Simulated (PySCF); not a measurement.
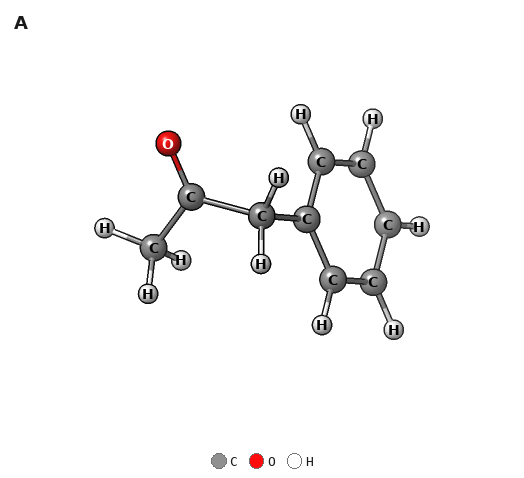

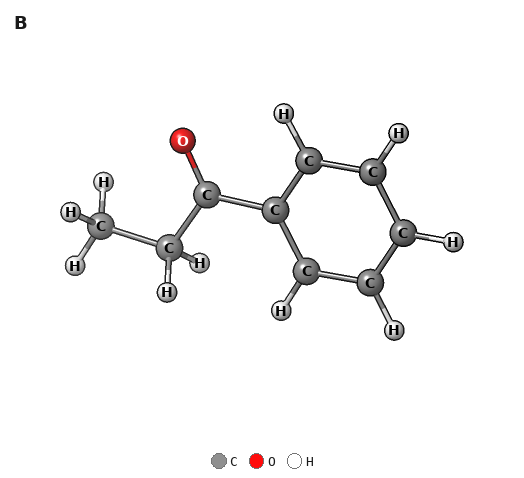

2 stationary structures of one formula. Geometries: PBE0-D3(BJ)/def2-SVP. Electronic energies: PBE0/pcSseg-1 (PySCF 2.14.0), without zero-point energy. No frequency run is at hand to confirm each as a minimum. Each is one conformer, not always the lowest.

**Rank them by energy, lowest first.**

B is lowest; A lies 0.108 eV above it. A is `CC(=O)Cc1ccccc1`, B is `CCC(=O)c1ccccc1`.

Timing: of two timed runs behind this (PBE0/pcSseg-1 NMR shielding; inputs of 20 atoms), the shorter needed 39 s of wall time and the longer 40 s, on one thread (processor not recorded).
